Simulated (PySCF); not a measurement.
```xyz
11
charge 0, multiplicity 1
C     0.8345    0.4486    1.2777
C     0.0388    0.3938   -0.0297
C    -0.9645   -0.7216   -0.1301
N     0.4009    1.1843   -0.9782
H     0.2154    1.0955    1.9061
H     1.8048    0.9313    1.1483
H     1.0045   -0.4176    1.8103
H    -1.3619   -0.5901   -1.1487
H    -0.4237   -1.6612   -0.2258
H    -1.6747   -0.5577    0.6349
H    -0.1791    1.0195   -1.7780
```

Geometry: a frame of a GFN2-xTB molecular-dynamics simulation, not a minimum.

Describe the molecule in this file.

The molecule is C₃H₇N. Its SMILES string is `CC(C)=N`. It has no ring. Among its groups: imine. Coordination: 2 C tetrahedral; 1 C trigonal planar; 1 N bent.

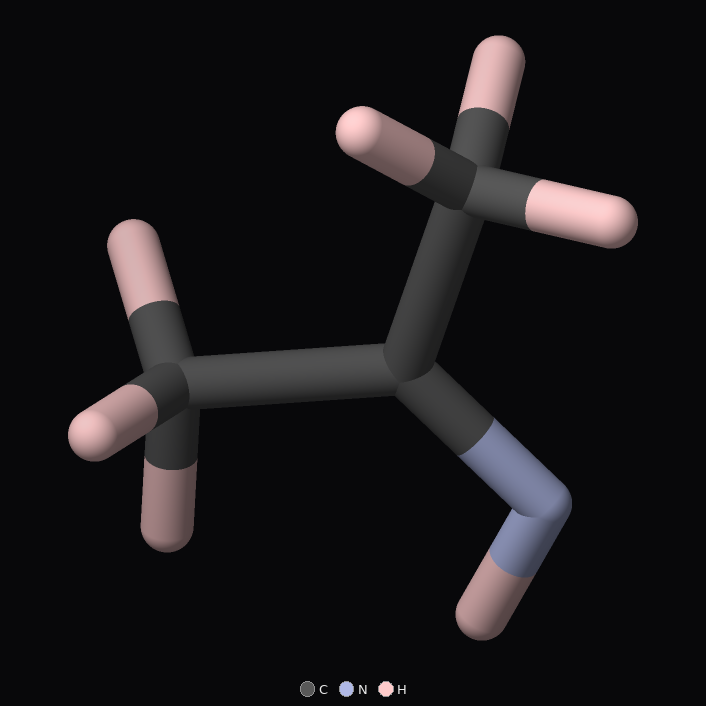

The PBE0/pcSseg-1 NMR shielding run behind this (11 atoms in its input) took 22 s of wall time on one thread (processor not recorded).
